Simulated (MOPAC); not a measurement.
# C2H4FN (SMILES [H]/N=C(\C)F) at RM1

What is the adiabatic ionisation energy of C2H4FN at RM1? 

The results are computed with MOPAC 23.2.5.

2 further runs of the same task are left out: 2 set aside as unsound or not needed.

**1. Starting point**

The species is C2H4FN (8 atoms), meant as a singlet with charge 0. As SMILES, `[H]/N=C(\C)F`. All atoms were displaced at random from a relaxed shape. The run starts from this shape.

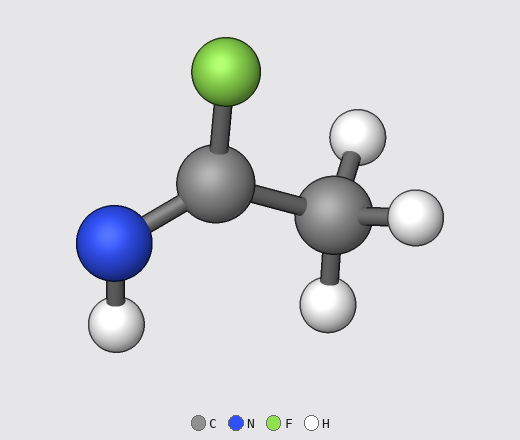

The structure, seen from a chosen angle (carbon grey, nitrogen blue, fluorine green, hydrogen white).

**2. A geometry optimisation at RM1**

The input, input.mop:

```
RM1 GRADIENTS GNORM=0.01 MULLIK CYCLES=300 EF DISP AUX(PRECISION=6) T=10M THREADS=1
C2H4FN

C     -0.265661 +1     0.720876 +1    -0.278384 +1
C      0.493594 +1    -0.432552 +1     0.282767 +1
N      0.173650 +1    -1.628330 +1     0.428828 +1
F      1.731637 +1    -0.072139 +1     0.665900 +1
H     -1.254829 +1     0.451538 +1    -0.599085 +1
H     -0.304677 +1     1.553325 +1     0.459644 +1
H      0.293467 +1     1.142827 +1    -1.142507 +1
H     -0.774781 +1    -1.781649 +1     0.126872 +1
```

Run with:

```
mopac input.mop
```

input.out, cut to the lines that bear on the results:

```text
MOPAC v23.2.5
RM1 CALCULATION RESULTS
[...]
 *  GNORM      - EXIT WHEN GRADIENT NORM DROPS BELOW 0.010
[...]
           Empirical Formula: C2 H4 N F  =     8 atoms
      MOLECULAR POINT GROUP   :   Cs
[...]
 CYCLE:     1 TIME:   0.000 TIME LEFT: 10.00M  GRAD.:   122.112 HEAT: -28.56093
[...]
 CYCLE:    26 TIME:   0.000 TIME LEFT: 10.00M  GRAD.:     0.010 HEAT: -31.88977
[...]
     SCF FIELD WAS ACHIEVED
[...]
                              SUM =        -31.88977 KCAL/MOL = FINAL HEAT OF FORMATION
          TOTAL ENERGY            =      -1004.22131 EV
          ELECTRONIC ENERGY       =      -2564.27912 EV
          CORE-CORE REPULSION     =       1560.05781 EV
          COSMO AREA              =         94.11 SQUARE ANGSTROMS
          COSMO VOLUME            =         76.70 CUBIC ANGSTROMS
          GRADIENT NORM           =          0.00992          =       0.00351 PER ATOM
          IONIZATION POTENTIAL    =         10.934998 EV
          HOMO LUMO ENERGIES (EV) =        -10.935  0.878
          NO. OF FILLED LEVELS    =         12
          MOLECULAR WEIGHT        =         61.0587         POINT GROUP:  Cs
[...]
                             CARTESIAN COORDINATES
   1    C       -0.255358210     0.753967886    -0.287842537
   2    C        0.507955244    -0.414309027     0.279436503
   3    N        0.173097789    -1.646063674     0.440129765
   4    F        1.736453635    -0.092682484     0.674519730
   5    H       -1.274052372     0.479519465    -0.595049493
   6    H       -0.346304134     1.570847061     0.444254537
   7    H        0.248884195     1.172790807    -1.172059166
   8    H       -0.773343251    -1.879028195     0.132372113
           Empirical Formula: C2 H4 N F  =     8 atoms
      MOLECULAR POINT GROUP   :   Cs
[...]
              NET ATOMIC CHARGES AND DIPOLE CONTRIBUTIONS
  ATOM NO.   TYPE          CHARGE      No. of ELECS.   s-Pop       p-Pop
    1          C          -0.254149        4.2541     1.16237     3.09178
    2          C           0.303448        3.6966     1.17309     2.52346
    3          N          -0.380124        5.3801     1.74200     3.63812
    4          F          -0.161245        7.1612     1.91197     5.24928
    5          H           0.090268        0.9097     0.90973
    6          H           0.104224        0.8958     0.89578
    7          H           0.104099        0.8959     0.89590
    8          H           0.193479        0.8065     0.80652
 DIPOLE           X         Y         Z       TOTAL
 POINT-CHG.    -1.929     1.387    -1.066     2.604
 HYBRID        -0.595     0.609    -0.371     0.929
 SUM           -2.524     1.996    -1.437     3.524
[...]
 * JOB ENDED NORMALLY *
[...]
```

It took 0.06 s on 1 thread of Arm Neoverse V1, shared host.

Step by step:

| step | energy from the first frame kept (eV) | largest force (eV/Å) |
| --- | --- | --- |
| 0 | 0.0000 | 3.7831 |
| 2 | -0.0984 | 1.2004 |
| 4 | -0.1243 | 0.7782 |
| 6 | -0.1373 | 0.2861 |
| 8 | -0.1415 | 0.2413 |
| 10 | -0.1441 | 0.0742 |
| 12 | -0.1443 | 0.0107 |
| 14 | -0.1443 | 0.0080 |
| 16 | -0.1443 | 0.0031 |
| 18 | -0.1444 | 0.0015 |
| 20 | -0.1444 | 0.0009 |
| 22 | -0.1444 | 0.0004 |
| 24 | -0.1444 | 0.0003 |
| 25 | -0.1444 | 0.0002 |

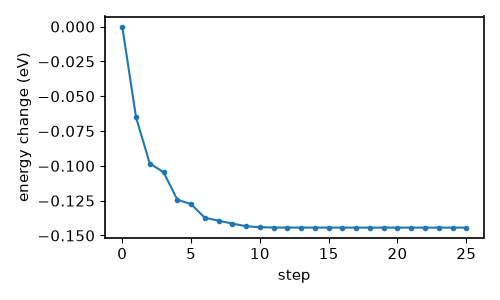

Energy along the run.

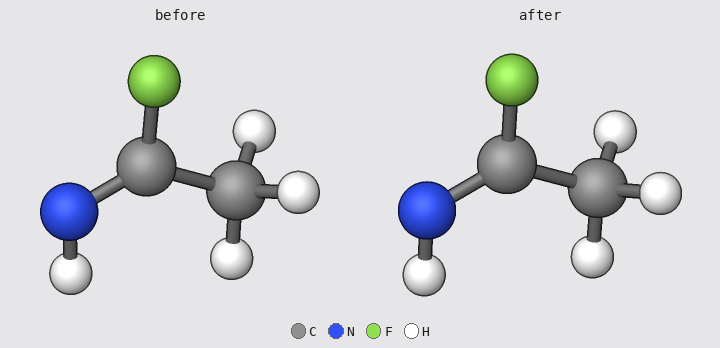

Before and after, at one scale.

After the run. Bond lengths: C1–C2 1.506 Å, C2–N3 1.287 Å, C2–F4 1.330 Å, C1–H5 1.099 Å, C1–H6 1.101 Å, C1–H7 1.101 Å, N3–H8 1.022 Å. Angles: C1–C2–N3 131.1°, C1–C2–F4 113.1°, N3–C2–F4 115.8°, C2–C1–H5 112.4°, C2–C1–H6 111.5°, C2–C1–H7 111.4°, C2–N3–H8 114.9°, H5–C1–H6 107.1°, H5–C1–H7 107.2°, H6–C1–H7 106.8°.

**3. The doublet cation: a structure relaxation at RM1**

The input, run.mop:

```
RM1 DISP GNORM=0.05 CHARGE=1 CYCLES=300 DOUBLET AUX(PRECISION=9) THREADS=1
RM1 optimise

C     -0.255358 +1     0.753968 +1    -0.287843 +1
C      0.507955 +1    -0.414309 +1     0.279437 +1
N      0.173098 +1    -1.646064 +1     0.440130 +1
F      1.736454 +1    -0.092682 +1     0.674520 +1
H     -1.274052 +1     0.479519 +1    -0.595049 +1
H     -0.346304 +1     1.570847 +1     0.444255 +1
H      0.248884 +1     1.172791 +1    -1.172059 +1
H     -0.773343 +1    -1.879028 +1     0.132372 +1
```

Run with:

```
mopac run.mop
```

run.out, cut to the lines that bear on the results:

```text
MOPAC v23.2.5
RM1 CALCULATION RESULTS
[...]
 *  GNORM      - EXIT WHEN GRADIENT NORM DROPS BELOW 0.050
[...]
           Empirical Formula: C2 H4 N F  =     8 atoms
      MOLECULAR POINT GROUP   :   Cs
[...]
 CYCLE:     1 TIME:   0.000 TIME LEFT:  2.00D  GRAD.:   142.463 HEAT:  199.5432
[...]
 CYCLE:    26 TIME:   0.000 TIME LEFT:  2.00D  GRAD.:     0.046 HEAT:  184.3463
[...]
     SCF FIELD WAS ACHIEVED
[...]
                              SUM =        184.34631 KCAL/MOL = FINAL HEAT OF FORMATION
          TOTAL ENERGY            =       -994.84443 EV
          ELECTRONIC ENERGY       =      -2548.86543 EV
          CORE-CORE REPULSION     =       1554.02100 EV
          COSMO AREA              =         93.83 SQUARE ANGSTROMS
          COSMO VOLUME            =         76.03 CUBIC ANGSTROMS
          GRADIENT NORM           =          0.04551          =       0.01609 PER ATOM
          IONIZATION POTENTIAL    =         18.400581 EV
          ALPHA SOMO LUMO (EV)    =        -19.264 -6.596
          BETA  SOMO LUMO (EV)    =        -18.401 -7.867
          NO. OF ALPHA ELECTRONS  =         12
          NO. OF BETA  ELECTRONS  =         11
          MOLECULAR WEIGHT        =         61.0587         POINT GROUP:  Cs
[...]
              NET ATOMIC CHARGES AND DIPOLE CONTRIBUTIONS
  ATOM NO.   TYPE          CHARGE      No. of ELECS.   s-Pop       p-Pop
    1          C          -0.265279        4.2653     1.17064     3.09464
    2          C           0.508940        3.4911     1.17714     2.31392
    3          N          -0.108774        5.1088     1.55771     3.55106
    4          F          -0.048661        7.0487     1.91046     5.13820
    5          H           0.158036        0.8420     0.84196
    6          H           0.184913        0.8151     0.81509
    7          H           0.184913        0.8151     0.81509
    8          H           0.385913        0.6141     0.61409
 DIPOLE           X         Y         Z       TOTAL
 POINT-CHG.    -3.880    -0.907    -1.266     4.180
 HYBRID         0.136    -0.604     0.195     0.649
 SUM           -3.744    -1.511    -1.071     4.177
[...]
                    (S**2)  =    0.820020
[...]
 * JOB ENDED NORMALLY *
[...]
```

Run time: 0.08 s. Hardware: 1 thread of Arm Neoverse V1, shared host.

Steps, from the record of the run:

| step | energy from the first frame kept (eV) | largest force (eV/Å) |
| --- | --- | --- |
| 0 | 0.0000 | 4.4802 |
| 2 | -0.4467 | 2.3093 |
| 4 | -0.5611 | 1.4772 |
| 6 | -0.6086 | 0.6506 |
| 8 | -0.6355 | 0.2454 |
| 10 | -0.6438 | 0.6625 |
| 12 | -0.6531 | 0.1211 |
| 14 | -0.6572 | 0.1637 |
| 16 | -0.6585 | 0.0357 |
| 18 | -0.6589 | 0.0193 |
| 20 | -0.6590 | 0.0108 |
| 22 | -0.6590 | 0.0021 |
| 24 | -0.6590 | 0.0020 |
| 25 | -0.6590 | 0.0013 |

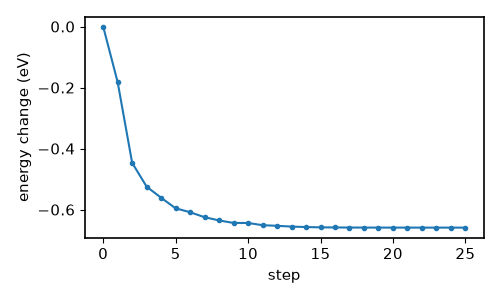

Energy along the run.

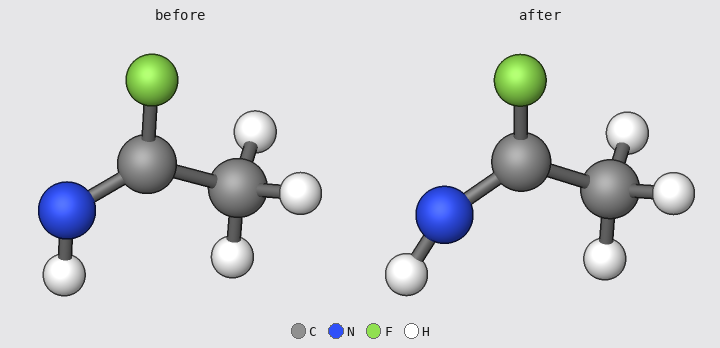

Before and after, at one scale.

After the run. Bond lengths: C1–C2 1.501 Å, C2–N3 1.293 Å, C2–F4 1.309 Å, C1–H5 1.103 Å, C1–H6 1.109 Å, C1–H7 1.109 Å, N3–H8 1.011 Å. Angles: C1–C2–N3 123.3°, C1–C2–F4 119.2°, N3–C2–F4 117.6°, C2–C1–H5 114.4°, C2–C1–H6 110.5°, C2–C1–H7 110.5°, C2–N3–H8 152.2°, H5–C1–H6 107.3°, H5–C1–H7 107.3°, H6–C1–H7 106.4°.

**4. What came out**

Level: RM1.

```
                                                               quantity           value
                                    run 1, RM1: total energy at the end    -36.90445 Eh
                                              run 1, RM1: dipole moment          3.52 D
                                                run 1, RM1: HOMO energy       -10.94 eV
                                                run 1, RM1: LUMO energy         0.88 eV
                                              run 1, RM1: HOMO–LUMO gap        11.81 eV
                                          run 1, RM1: heat of formation  -31.9 kcal/mol
                                doublet cation: total energy at the end    -36.55986 Eh
                             doublet cation: HOMO energy (over α and β)       -18.40 eV
                             doublet cation: LUMO energy (over α and β)        -7.87 eV
                                      doublet cation: heat of formation  184.3 kcal/mol
                                                   doublet cation: ⟨S²⟩           0.820
adiabatic ionisation energy (to the doublet cation, no zero-point term)        9.377 eV
```

What this shows: The adiabatic ionisation energy (to the doublet cation, no zero-point term) is 9.38 eV (216 kcal/mol). The optimisation (run 1, RM1) took 25 steps and changed the energy by -0.144 eV. The optimisation (doublet cation) took 25 steps and changed the energy by -0.659 eV.
